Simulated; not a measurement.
## Geometry relaxation of CH$_{8}$BFN$_{2}$ (part 1 of 2)

System: CH$_{8}$BFN$_{2}$.
Method: RKS BLYP-D4/def2-SVP.

The input holds or restrains some coordinates. It belongs to a series of runs on one base structure; here: pulled along the bonds that form and break, towards end B.

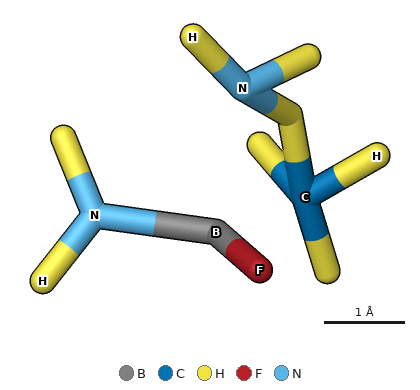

**Figure 1.** The starting structure (stick view, seen at a tilt). Bond lengths as drawn: B–F 1.32 Å, B–N 1.55 Å, C–H 1.11 to 1.21 Å and H–N 1.06 to 1.19 Å.

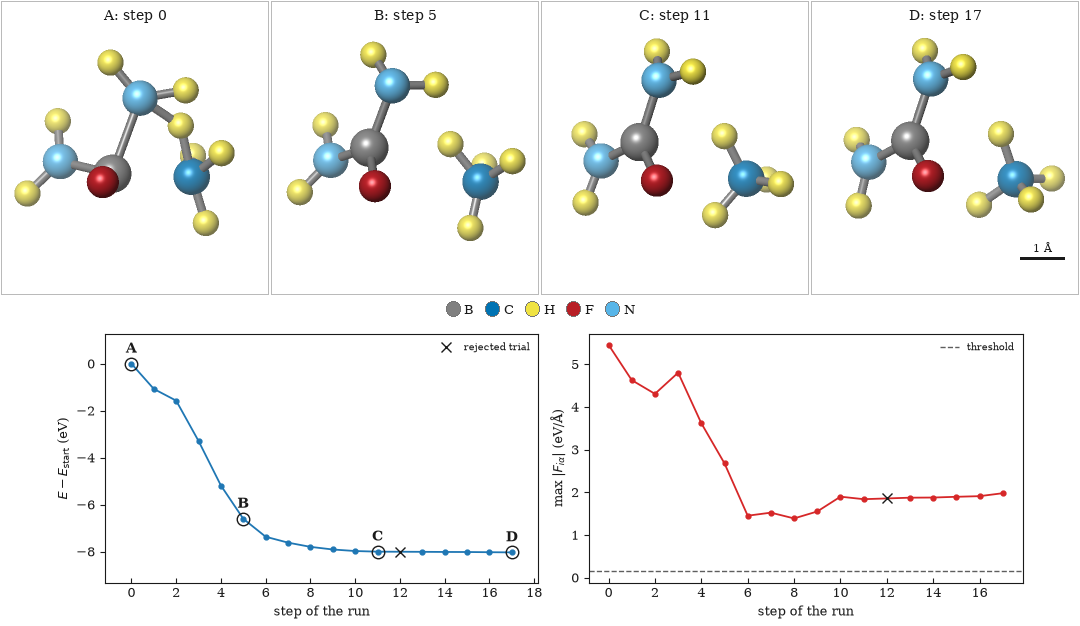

**Figure 2.** Frames of the restrained relaxation (ball-and-stick view, seen on its broad side) above the curves, on which the letters mark them (the first geometry is step 0 here and step 1 in the log).

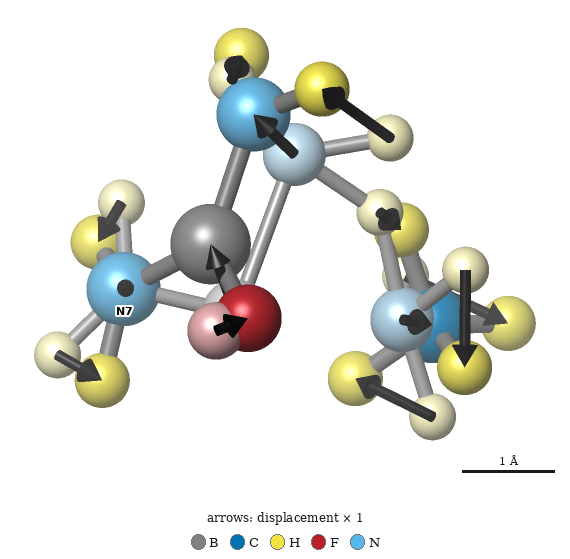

**Figure 3.** Start (faint) and end (solid) with the displacements as black arrows, at true length (ball-and-stick view, seen on its broad side). The two geometries are laid on each other by the best rigid fit. The atom that moves furthest after the best rigid fit is H12 (1.37 Å). By element the largest moves are H 1.37 Å, B 0.82 Å, N 0.71 Å, C 0.44 Å, F 0.39 Å. Distances before and after: N10–H13 1.192 → 2.268 Å, B1–N10 1.850 → 1.489 Å, B1–N7 1.550 → 1.420 Å, C2–H13 1.207 → 1.107 Å. Bonds break: N10–H13 (1.19 → 2.27 Å). Among the angles that change: H5–C2–H13 174.1° → 109.5°, H4–C2–H13 64.6° → 109.6°, H3–C2–H13 73.1° → 109.8°. The energy falls by 8.034 eV in 17 geometry steps. Largest force component: 5.5 eV/Å at the start, 2 eV/Å at the end. The line search rejected the trial step at point 12 (counted from 0) and went back. (Atoms are counted from 1 in the order of the input.)

The input and output of the run follow.

**Input file**
```yaml
crystal:
  periodic: [false, false, false]
  atoms:
    - { symbol: B, position_ang: [0.0, 0.0, 0.0] }
    - { symbol: C, position_ang: [0.0, 0.0, 1.95] }
    - { symbol: H, position_ang: [-0.9996, -0.3092, 2.3205] }
    - { symbol: H, position_ang: [0.7676, -0.7111, 2.3205] }
    - { symbol: H, position_ang: [0.232, 1.0203, 2.3205] }
    - { symbol: F, position_ang: [1.1431, 0.0, -0.66] }
    - { symbol: "N", position_ang: [-1.3423, 0.0, -0.775] }
    - { symbol: H, position_ang: [-2.0112, -0.8164, -0.6764] }
    - { symbol: H, position_ang: [-1.5914, 0.8164, -1.4036] }
    - { symbol: "N", position_ang: [-0.2369, -1.7396, 0.5833] }
    - { symbol: H, position_ang: [-0.6522, -2.4652, -0.0683] }
    - { symbol: H, position_ang: [0.0425, -2.0107, 1.5692] }
    - { symbol: H, position_ang: [-0.1566, -1.1499, 1.6165] }
basis:
  gaussian: { orbitals: def2-SVP }
hamiltonian:
  xc: blyp
  dispersion: d4
relax:
  f_tol: 0.15
  max_steps: 25
  restrain:
    - { distance: [0, 9], at: 1.55, k: 30.0 }
    - { distance: [12, 1], at: 1.11, k: 30.0 }
    - { distance: [0, 1], at: 2.8, k: 30.0 }
    - { distance: [12, 9], at: 2.26, k: 30.0 }
```

Run as:
```bash
dft run input.yaml --threads 4 --pin off --max-ram 5120MiB --backend cpu --events-out ev --progress --plain --runs-dir out
```

**Output**
```
The last accepted step is kept in [file] (removed where the run ends without a failure and the disk answers)
Engine: dft, aarch64-unknown-linux-gnu
Functional definition: BLYP
  parameter beta = 0.0042
  parameter a = 0.04918
  parameter b = 0.132
  parameter c = 0.2533
  parameter d = 0.349
  exchange = b88_x(beta = beta)
  correlation = lyp_c(a = a, b = b, c = c, d = d)
1268 factors; their error is unknown
mean field evaluation 1: about -7508.6188 eV, gradient 9.6e1 eV
mean field evaluation 2: about -7444.3761 eV, gradient 1.7e2 eV
mean field evaluation 4: about -7527.4394 eV, gradient 1.8e1 eV
mean field evaluation 8: about -7528.0964 eV, gradient 1.2e-1 eV
mean field evaluation 16: about -7528.0446 eV, gradient 4.0e-3 eV
mean field -7528.04462351 eV, -276.6505372219 hartree, gradient 2.5e-5 eV, S^2 0.000000; 0 other end points of the search recorded, 0 dependent functions left out
the calculation of the forces begins
reference -7528.04494352 eV, -276.6505489824 hartree; 21, 21 occupied and 89, 89 virtual orbitals, 1268 factors
relax step   1: F+E_penalty+E_count = -7528.53435255 eV  Δ(F+E_penalty+E_count) = +0.000e0 eV  max|allowed force component| = 5.456e0 eV/Å  E_restraint = 29.42838788 eV  max|allowed force component, restraints' pulls added| = 3.313e1 eV/Å  Δτ_max = 0.0000 Å  (31 SCF iters, accepted)
  distance B 0 - N 9 = 1.8500 Å
  distance H 12 - C 1 = 1.2075 Å
  distance B 0 - C 1 = 1.9500 Å
  distance H 12 - N 9 = 1.1923 Å
these checks for a lower state are left out or cut short: starts, cluster_reference, orbital_swaps, neighbouring_geometries, increment
1268 factors; their error is unknown
mean field -7529.12090030 eV, -276.6900896647 hartree, gradient 2.0e-5 eV, S^2 0.000000; 0 other end points of the search recorded, 0 dependent functions left out
[... from here on the field's lines of each further geometry are left out, up to the last ...]
relax step   2: F+E_penalty+E_count = -7529.60760345 eV  Δ(F+E_penalty+E_count) = -1.073e0 eV  max|allowed force component| = 4.629e0 eV/Å  E_restraint = 13.45733256 eV  max|allowed force component, restraints' pulls added| = 1.972e1 eV/Å  Δτ_max = 0.1947 Å  (35 SCF iters, accepted)
relax step   3: F+E_penalty+E_count = -7530.10754275 eV  Δ(F+E_penalty+E_count) = -4.999e-1 eV  max|allowed force component| = 4.307e0 eV/Å  E_restraint = 3.75182572 eV  max|allowed force component, restraints' pulls added| = 8.385e0 eV/Å  Δτ_max = 0.1944 Å  (35 SCF iters, accepted)
relax step   4: F+E_penalty+E_count = -7531.82435603 eV  Δ(F+E_penalty+E_count) = -1.717e0 eV  max|allowed force component| = 4.803e0 eV/Å  E_restraint = 0.38561976 eV  max|allowed force component, restraints' pulls added| = 2.879e0 eV/Å  Δτ_max = 0.1948 Å  (35 SCF iters, accepted)
relax step   5: F+E_penalty+E_count = -7533.72130449 eV  Δ(F+E_penalty+E_count) = -1.897e0 eV  max|allowed force component| = 3.619e0 eV/Å  E_restraint = 0.13468073 eV  max|allowed force component, restraints' pulls added| = 2.784e0 eV/Å  Δτ_max = 0.1914 Å  (36 SCF iters, accepted)
relax step   6: F+E_penalty+E_count = -7535.13810758 eV  Δ(F+E_penalty+E_count) = -1.417e0 eV  max|allowed force component| = 2.678e0 eV/Å  E_restraint = 0.08411009 eV  max|allowed force component, restraints' pulls added| = 2.973e0 eV/Å  Δτ_max = 0.1950 Å  (30 SCF iters, accepted)
relax step   7: F+E_penalty+E_count = -7535.90172519 eV  Δ(F+E_penalty+E_count) = -7.636e-1 eV  max|allowed force component| = 1.452e0 eV/Å  E_restraint = 0.04525144 eV  max|allowed force component, restraints' pulls added| = 1.868e0 eV/Å  Δτ_max = 0.1950 Å  (29 SCF iters, accepted)
relax step   8: F+E_penalty+E_count = -7536.15306324 eV  Δ(F+E_penalty+E_count) = -2.513e-1 eV  max|allowed force component| = 1.523e0 eV/Å  E_restraint = 0.02648921 eV  max|allowed force component, restraints' pulls added| = 1.053e0 eV/Å  Δτ_max = 0.1925 Å  (29 SCF iters, accepted)
relax step   9: F+E_penalty+E_count = -7536.33251971 eV  Δ(F+E_penalty+E_count) = -1.795e-1 eV  max|allowed force component| = 1.388e0 eV/Å  E_restraint = 0.03541366 eV  max|allowed force component, restraints' pulls added| = 7.486e-1 eV/Å  Δτ_max = 0.2000 Å  (29 SCF iters, accepted)
relax step  10: F+E_penalty+E_count = -7536.44462686 eV  Δ(F+E_penalty+E_count) = -1.121e-1 eV  max|allowed force component| = 1.551e0 eV/Å  E_restraint = 0.04502749 eV  max|allowed force component, restraints' pulls added| = 3.676e-1 eV/Å  Δτ_max = 0.1683 Å  (28 SCF iters, accepted)
relax step  11: F+E_penalty+E_count = -7536.50985970 eV  Δ(F+E_penalty+E_count) = -6.523e-2 eV  max|allowed force component| = 1.898e0 eV/Å  E_restraint = 0.05192969 eV  max|allowed force component, restraints' pulls added| = 2.005e-1 eV/Å  Δτ_max = 0.2000 Å  (29 SCF iters, accepted)
relax step  12: F+E_penalty+E_count = -7536.53712888 eV  Δ(F+E_penalty+E_count) = -2.727e-2 eV  max|allowed force component| = 1.839e0 eV/Å  E_restraint = 0.05858932 eV  max|allowed force component, restraints' pulls added| = 1.126e-1 eV/Å  Δτ_max = 0.2000 Å  (28 SCF iters, accepted)
relax step  13: F+E_penalty+E_count = -7536.53638506 eV  Δ(F+E_penalty+E_count) = +7.438e-4 eV  max|allowed force component| = 1.870e0 eV/Å  E_restraint = 0.06246904 eV  max|allowed force component, restraints' pulls added| = 4.869e-1 eV/Å  Δτ_max = 0.1951 Å  (28 SCF iters, rejected (line search))
relax step  14: F+E_penalty+E_count = -7536.54419495 eV  Δ(F+E_penalty+E_count) = -7.066e-3 eV  max|allowed force component| = 1.874e0 eV/Å  E_restraint = 0.05975931 eV  max|allowed force component, restraints' pulls added| = 8.288e-2 eV/Å  Δτ_max = 0.0951 Å  (29 SCF iters, accepted)
relax step  15: F+E_penalty+E_count = -7536.54944772 eV  Δ(F+E_penalty+E_count) = -5.253e-3 eV  max|allowed force component| = 1.877e0 eV/Å  E_restraint = 0.06140088 eV  max|allowed force component, restraints' pulls added| = 1.395e-1 eV/Å  Δτ_max = 0.0961 Å  (29 SCF iters, accepted)
relax step  16: F+E_penalty+E_count = -7536.55197216 eV  Δ(F+E_penalty+E_count) = -2.524e-3 eV  max|allowed force component| = 1.895e0 eV/Å  E_restraint = 0.06189391 eV  max|allowed force component, restraints' pulls added| = 3.427e-1 eV/Å  Δτ_max = 0.1437 Å  (28 SCF iters, accepted)
relax step  17: F+E_penalty+E_count = -7536.56035805 eV  Δ(F+E_penalty+E_count) = -8.386e-3 eV  max|allowed force component| = 1.910e0 eV/Å  E_restraint = 0.06125290 eV  max|allowed force component, restraints' pulls added| = 2.487e-1 eV/Å  Δτ_max = 0.0995 Å  (28 SCF iters, accepted)
the calculation of the forces begins
reference -7536.12636384 eV, -276.9475357011 hartree; 21, 21 occupied and 89, 89 virtual orbitals, 1268 factors
relax step  18: F+E_penalty+E_count = -7536.56794238 eV  Δ(F+E_penalty+E_count) = -7.584e-3 eV  max|allowed force component| = 1.979e0 eV/Å  E_restraint = 0.06273028 eV  max|allowed force component, restraints' pulls added| = 1.274e-1 eV/Å  Δτ_max = 0.2000 Å  (28 SCF iters, accepted)
  distance B 0 - N 9 = 1.4892 Å
  distance H 12 - C 1 = 1.1068 Å
  distance B 0 - C 1 = 2.8205 Å
  distance H 12 - N 9 = 2.2676 Å
1268 factors; their error is unknown
mean field evaluation 160: about -7536.1260 eV, gradient 1.1e-3 eV
mean field -7536.12602058 eV, -276.9475230867 hartree, gradient 2.7e-5 eV, S^2 0.000000; 1 other end points of the search recorded, 0 dependent functions left out
the calculation of the forces begins
reference -7536.12636384 eV, -276.9475357011 hartree; 21, 21 occupied and 89, 89 virtual orbitals, 1268 factors
Total energy: -7536.56828563 eV, -276.9637760276 hartree
Atom 0 at    -0.059369    -0.695248    -0.338862 Å, force    -0.020137    -1.978830    -0.279563 eV/Å
Atom 1 at    -0.213889     0.011103     2.387395 Å, force    -0.061035    -0.009078     0.535724 eV/Å
Atom 2 at    -0.635573    -0.011560     3.410344 Å, force    -0.013133     0.018893     0.048092 eV/Å
Atom 3 at     0.851630     0.295589     2.437517 Å, force     0.033624     0.018419    -0.026653 eV/Å
Atom 4 at    -0.765541     0.751477     1.785059 Å, force    -0.025742     0.023219    -0.021694 eV/Å
Atom 5 at     1.152439    -0.090917    -0.236515 Å, force    -0.014825     0.010914     0.032651 eV/Å
Atom 6 at    -1.151885     0.035927    -0.874461 Å, force    -0.126336     0.127398     0.105874 eV/Å
Atom 7 at    -2.110379    -0.315418    -0.890201 Å, force     0.103092     0.006425    -0.017776 eV/Å
Atom 8 at    -1.093546     1.048427    -1.001497 Å, force     0.033674    -0.114348    -0.013641 eV/Å
Atom 9 at    -0.126101    -2.148105    -0.018657 Å, force     0.083416     1.678329    -0.561493 eV/Å
Atom 10 at    -1.004129    -2.657063     0.071000 Å, force     0.008523    -0.004561    -0.003846 eV/Å
Atom 11 at     0.660228    -2.601352     0.444844 Å, force     0.001373    -0.006098    -0.010265 eV/Å
Atom 12 at    -0.308884    -0.988260     1.921233 Å, force    -0.002493     0.229318     0.212592 eV/Å
Dipole moment:    -0.463730    -0.127241     0.044251 e Å
```

**Trajectory as extended XYZ (Å, eV, eV/Å), 17 of the 18 frames kept, from step=1 to step=18**
```
13
Properties=species:S:1:pos:R:3:forces:R:3 step=1 energy=-7528.53435
B     0.0000    0.0000    0.0000   -3.6137  -4.5191   1.8411
C     0.0000    0.0000    1.9500    0.4150   5.4556   0.1711
H    -0.9996   -0.3092    2.3205   -0.1925   0.8453   0.4032
H     0.7676   -0.7111    2.3205    0.9105   0.7258   0.8596
H     0.2320    1.0203    2.3205    0.1521  -0.3525   0.3858
F     1.1431    0.0000   -0.6600    1.4954   1.3515  -0.3709
N    -1.3423    0.0000   -0.7750    0.9410   1.0333   0.3701
H    -2.0112   -0.8164   -0.6764    0.8766   1.6560  -0.1662
H    -1.5914    0.8164   -1.4036    0.0241  -1.3659   0.8692
N    -0.2369   -1.7396    0.5833    0.4793  -1.7028  -2.5414
H    -0.6522   -2.4652   -0.0683    0.0926   0.2266   1.5941
H     0.0425   -2.0107    1.5692    1.4871  -5.3537  -1.7093
H    -0.1566   -1.1499    1.6165   -3.0674   1.9999  -1.7066
13
Properties=species:S:1:pos:R:3:forces:R:3 step=2 energy=-7529.60760
B    -0.0300   -0.1398   -0.1321   -2.5982  -4.6285   1.3435
C     0.0015    0.0457    2.1222   -0.0103   0.2601  -0.7456
H    -1.0177   -0.2916    2.3474   -0.7037   0.7350   1.4288
H     0.7903   -0.6987    2.3513    1.0045   0.5747   1.7374
H     0.2430    1.0509    2.3589    0.3815   1.1328   0.1924
F     1.1689    0.0200   -0.6848    0.6936   1.2732  -0.1074
N    -1.3509    0.0034   -0.7918    1.0790   0.7859   0.2805
H    -2.0095   -0.7966   -0.6822    0.4050   1.1713  -0.1479
H    -1.5943    0.8093   -1.3985   -0.1197  -0.7283   0.3408
N    -0.2112   -1.7787    0.4397    1.6853   1.2924   1.9226
H    -0.6679   -2.4949   -0.0906   -0.6088  -1.1700  -0.1361
H     0.0500   -2.0495    1.5019    0.1149  -1.9954  -3.5307
H    -0.1771   -1.0449    1.7557   -1.3232   1.2968  -2.5781
13
Properties=species:S:1:pos:R:3:forces:R:3 step=3 energy=-7530.10754
B    -0.0621   -0.2888   -0.2529   -0.5706  -3.9879   0.7320
C     0.0052    0.0657    2.2692    0.0179  -0.8578   0.6315
H    -1.0332   -0.2804    2.3827   -0.9818   0.8143   2.1644
H     0.8098   -0.6930    2.3904    1.0663   0.5747   2.3195
H     0.2516    1.0803    2.3555    0.3723   1.5871  -0.6364
F     1.1753    0.0416   -0.6851   -0.3562   1.0152   0.2608
N    -1.3476    0.0109   -0.7930    0.2819   0.4713  -0.0823
H    -2.0073   -0.7810   -0.6842    0.0894   1.0058  -0.1530
H    -1.5941    0.8064   -1.3961   -0.0709  -0.3852   0.1064
N    -0.1576   -1.8105    0.2966    2.1746   1.6309   3.8001
H    -0.6863   -2.5289   -0.1144   -1.1617  -1.4388  -0.8647
H     0.0380   -2.0516    1.4194   -0.2935  -0.5742  -4.3071
H    -0.1968   -0.9361    1.9091   -0.5675   0.1446  -3.9711
```

Time and hardware: the BLYP-D4/def2-SVP relaxation behind this (13 atoms in its input) took 24 s on 4 threads of Arm Neoverse V1, with a peak memory of 0.16 GiB. The host was shared, so the time is rough. The program was a development build.
